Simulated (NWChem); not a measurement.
## Geometry relaxation, with input and output: C2HBF (part 1 of 2)

- system: C2HBF, multiplicity 2
- method: MP2/6-311G, UHF (NWChem 7.3.0)

The geometry comes from this level: GFN2-xTB.

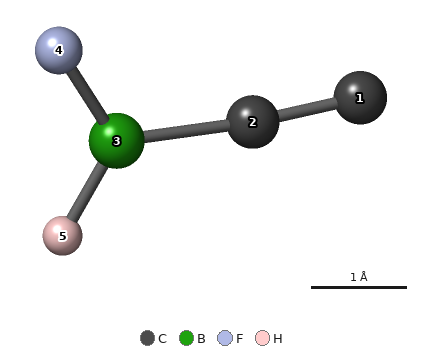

Figure 1. The structure as given in the input (ball-and-stick view, seen at a tilt; atoms are numbered from 1 in the order of the input).

Input
```
start work
title "C2HBF"
memory stack 880 mb heap 220 mb global 1100 mb
charge 0

geometry units angstroms
 C        1.058500      -1.069460       1.493050
 C        0.496030      -0.402700       0.663670
 B       -0.283370       0.325850      -0.413980
 F       -1.174790      -0.318040      -1.118520
 H       -0.096370       1.464350      -0.624220
end

basis spherical bse
 * library 6-311G
end

scf
 doublet
 uhf
 thresh 1e-08
 maxiter 60
 print low
end

mp2
 freeze core 4
end

driver
 maxiter 50
end

task mp2 optimize
```

Run on 1 thread of Intel Xeon (Sapphire Rapids), 64 GiB of memory available, shared host.

Launch command:
```bash
nwchem work.nw > work.out
```

Log
```
Northwest Computational Chemistry Package (NWChem) 7.3.0
             --------------------------------------------------------

           Job information
           ---------------

    nwchem branch   = 7.3.0
    use scalapack   = T
    input           = work.nw
    prefix          = work.
    data base       = ./work.db
    status          = startup
    nproc           =        1

           Memory information
           ------------------

    heap     =     28835834 doubles =      220.0 Mbytes
    stack    =    115343359 doubles =      880.0 Mbytes
    global   =    144179200 doubles =     1100.0 Mbytes (distinct from heap & stack)
    total    =    288358393 doubles =     2200.0 Mbytes
    verify   = yes
    hardfail = no

           Directory information
           ---------------------

  0 permanent = .
  0 scratch   = .

                                NWChem Input Module
                                -------------------

                                       C2HBF
                                       -----

 Scaling coordinates for geometry "geometry" by  1.889725989
 (inverse scale =  0.529177249)

 CS  symmetry detected

          ------
          auto-z
          ------
  Looking for out-of-plane bends
  no constraints, skipping    0.0000000000000000
  no constraints, skipping    0.0000000000000000

                             Geometry "geometry" -> ""
                             -------------------------

 Output coordinates in angstroms (scale by  1.889725989 to convert to a.u.)

  No.       Tag          Charge          X              Y              Z
 ---- ---------------- ---------- -------------- -------------- --------------
    1 C                    6.0000    -0.29753360     2.00795478     0.00000000
    2 C                    6.0000     0.13045827     0.88295023     0.00000000
    3 B                    5.0000     0.54047648    -0.57700316     0.00000000
    4 F                    9.0000    -0.37474104    -1.50865624     0.00000000
    5 H                    1.0000     1.67273895    -0.88250813     0.00000000

      Atomic Mass
      -----------

      C                 12.000000
      B                 11.009310
      F                 18.998400
      H                  1.007825

 Effective nuclear repulsion energy (a.u.)      76.9284059733

            Nuclear Dipole moment (a.u.)
            ----------------------------
        X                 Y               Z
 ---------------- ---------------- ----------------
    -0.0000000000    -0.0000000000     0.0000000000

      Symmetry information
      --------------------

 Group name             Cs
 Group number              2
 Group order               2
 No. of unique centers     5

      Symmetry unique atoms

     1    2    3    4    5

                                Z-matrix (autoz)
                                --------

 Units are Angstrom for bonds and degrees for angles

      Type          Name      I     J     K     L     M      Value
      ----------- --------  ----- ----- ----- ----- ----- ----------
    1 Stretch                  1     2                       1.20367
    2 Stretch                  2     3                       1.51644
    3 Stretch                  3     4                       1.30599
    4 Stretch                  3     5                       1.17275
    5 Bend                     1     3     4               117.54784
    6 Bend                     1     3     5               123.06189
    7 Bend                     2     3     4               119.82283
    8 Bend                     2     3     5               120.78691
    9 Bend                     4     3     5               119.39027
   10 Torsion                  2     3     4     5         180.00000
   11 Torsion                  2     3     5     4         180.00000
   12 Torsion                  1     2     4     3         180.00000
   13 Torsion                  1     2     5     3         180.00000

            XYZ format geometry
            -------------------
     5
 geometry
 C                    -0.29753360     2.00795478     0.00000000
 C                     0.13045827     0.88295023     0.00000000
 B                     0.54047648    -0.57700316     0.00000000
 F                    -0.37474104    -1.50865624     0.00000000
 H                     1.67273895    -0.88250813     0.00000000

 ==============================================================================
                                internuclear distances
 ------------------------------------------------------------------------------
       center one      |      center two      | atomic units |  angstroms
 ------------------------------------------------------------------------------
    2 C                |   1 C                |     2.27460  |     1.20367
    3 B                |   2 C                |     2.86565  |     1.51644
    4 F                |   3 B                |     2.46796  |     1.30599
    5 H                |   3 B                |     2.21618  |     1.17275
 ------------------------------------------------------------------------------
                         number of included internuclear distances:          4
 ==============================================================================

 ==============================================================================
                                 internuclear angles
 ------------------------------------------------------------------------------
        center 1       |       center 2       |       center 3       |  degrees
 ------------------------------------------------------------------------------
    1 C                |   2 C                |   3 B                |   174.86
    2 C                |   3 B                |   4 F                |   119.82
    2 C                |   3 B                |   5 H                |   120.79
    4 F                |   3 B                |   5 H                |   119.39
 ------------------------------------------------------------------------------
                            number of included internuclear angles:          4
 ==============================================================================

 Summary of "ao basis" -> "" (spherical)
 ------------------------------------------------------------------------------
       Tag                 Description            Shells   Functions and Types
 ---------------- ------------------------------  ------  ---------------------
 *                           6-311G                   on all atoms

                           NWChem Geometry Optimization
                           ----------------------------

                                       C2HBF

  no constraints, skipping    0.0000000000000000
 maximum gradient threshold         (gmax) =   0.000450
 rms gradient threshold             (grms) =   0.000300
 maximum cartesian step threshold   (xmax) =   0.001800
 rms cartesian step threshold       (xrms) =   0.001200
 fixed trust radius                (trust) =   0.300000
 maximum step size to saddle      (sadstp) =   0.100000
 energy precision                  (eprec) =   1.0D-07
 maximum number of steps          (nptopt) =   50
 initial hessian option           (inhess) =    0
 line search option               (linopt) =    1
 hessian update option            (modupd) =    1
 saddle point option              (modsad) =    0
 initial eigen-mode to follow     (moddir) =    0
 initial variable to follow       (vardir) =    0
 follow first negative mode     (firstneg) =    T
 apply conjugacy                    (opcg) =    F
 source of zmatrix                         =   autoz

          -------------------
          Energy Minimization
          -------------------

 Names of Z-matrix variables
    1              2              3              4              5
    6              7              8              9             10
   11             12             13

 Variables with the same non-blank name are constrained to be equal

 Using diagonal initial Hessian
 Scaling for Hessian diagonals: bonds = 1.00  angles = 0.25  torsions = 0.10

          --------
          Step   0
          --------

                         Geometry "geometry" -> "geometry"
                         ---------------------------------

 Output coordinates in angstroms (scale by  1.889725989 to convert to a.u.)

  No.       Tag          Charge          X              Y              Z
 ---- ---------------- ---------- -------------- -------------- --------------
    1 C                    6.0000    -0.29753360     2.00795478     0.00000000
    2 C                    6.0000     0.13045827     0.88295023     0.00000000
    3 B                    5.0000     0.54047648    -0.57700316     0.00000000
    4 F                    9.0000    -0.37474104    -1.50865624     0.00000000
    5 H                    1.0000     1.67273895    -0.88250813     0.00000000

      Atomic Mass
      -----------

      C                 12.000000
      B                 11.009310
      F                 18.998400
      H                  1.007825

 Effective nuclear repulsion energy (a.u.)      76.9284059733

            Nuclear Dipole moment (a.u.)
            ----------------------------
        X                 Y               Z
 ---------------- ---------------- ----------------
    -0.0000000000    -0.0000000000     0.0000000000

      Symmetry information
      --------------------

 Group name             Cs
 Group number              2
 Group order               2
 No. of unique centers     5

      Symmetry unique atoms

     1    2    3    4    5

                      Basis "ao basis" -> "ao basis" (spherical)
                      -----
  [basis functions not shown]

 Summary of "ao basis" -> "ao basis" (spherical)
 ------------------------------------------------------------------------------
       Tag                 Description            Shells   Functions and Types
 ---------------- ------------------------------  ------  ---------------------
 C                           6-311G                  7       13   4s3p
 B                           6-311G                  7       13   4s3p
 F                           6-311G                  7       13   4s3p
 H                           6-311G                  3        3   3s

                                 NWChem SCF Module
                                 -----------------

                                       C2HBF
```

The NWChem run behind this (5 atoms in its input) took 84 s of wall time on one thread of Intel Xeon Platinum 8488C (Sapphire Rapids). The machine was shared with other jobs, which can slow a run.
